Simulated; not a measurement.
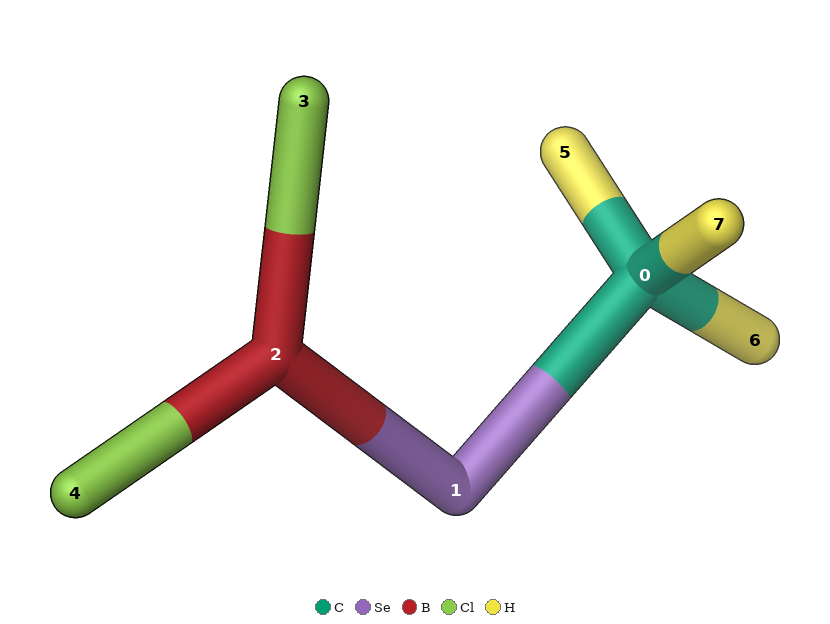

Starting geometry of the run. Atoms are numbered from 0, in the order of the input.

Input:

```yaml
crystal:
  periodic: [false, false, false]
  atoms:
    - {symbol: C, position_ang: [-0.127780, 0.633516, 1.206096]}
    - {symbol: Se, position_ang: [-1.239795, 0.111846, -0.305454]}
    - {symbol: B, position_ang: [0.052465, -0.735993, -1.437512]}
    - {symbol: Cl, position_ang: [1.740623, -0.882797, -1.006966]}
    - {symbol: Cl, position_ang: [-0.507197, -1.382924, -2.962423]}
    - {symbol: H, position_ang: [0.313948, -0.249385, 1.661127]}
    - {symbol: H, position_ang: [-0.788071, 1.129729, 1.914957]}
    - {symbol: H, position_ang: [0.647908, 1.319009, 0.874275]}
basis:
  gaussian: {orbitals: def2-SVP}
magnetization: {spin_polarized: true, initial_magnetization: 0}
hamiltonian: {xc: {name: revPBE}, dispersion: d3bjatm}
md: {timestep: 0.5 fs, n_steps: 20, ensemble: nve, temperature: 1000, initial_velocities: maxwell_boltzmann, seed: 514}
```

Command:

```sh
dft run in.yaml --threads 4 --pin off --events-out ev --progress --plain --max-ram 10444MiB
```

What the program printed (its end):

```
mean field -92132.17462900 eV, -3385.7949681850 hartree, gradient 2.1e-5 eV, S^2 0.000000; 1 other end points of the search recorded, 0 dependent functions left out
the calculation of the forces begins
reference -92132.17466740 eV, -3385.7949695961 hartree; 41, 41 occupied and 70, 70 virtual orbitals, 1222 factors
md step    20: t =    10.00 fs  T =   524.0 K  F+E_penalty+E_count = -92132.76479863 eV  E_kin = 0.406416 eV  conserved = -92132.35838297 eV  (32 SCF iters, 3 dispersion substeps)
Total energy: -92132.76483702 eV, -3385.8166579297 hartree
Atom 0 at    -0.068978     0.581152     1.314997 Å, force    -0.998336    -0.480910    -1.050602 eV/Å
Atom 1 at    -1.258384     0.126538    -0.339266 Å, force     0.846744     0.341114     0.553190 eV/Å
Atom 2 at     0.097070    -0.805535    -1.468989 Å, force    -0.915298     1.670703     2.373045 eV/Å
Atom 3 at     1.756647    -0.856277    -1.020070 Å, force     1.223477    -0.218493     0.232468 eV/Å
Atom 4 at    -0.518195    -1.389769    -2.908016 Å, force    -0.746237    -1.147310    -2.429061 eV/Å
Atom 5 at     0.166464    -0.454234     1.537071 Å, force     0.739406    -0.374746     0.559748 eV/Å
Atom 6 at    -0.692832     0.987600     2.134679 Å, force    -0.011092     0.228163    -0.309907 eV/Å
Atom 7 at     0.800702     1.192730     1.014960 Å, force    -0.138664    -0.018521     0.071119 eV/Å
Dipole moment:     0.103814     0.047070     0.223808 e Å
```

The run converged.

The run behind this (8 atoms in its input) needed 35 s on 4 threads of Arm Neoverse V2. The host was shared, so the time is rough. The program was a development build.
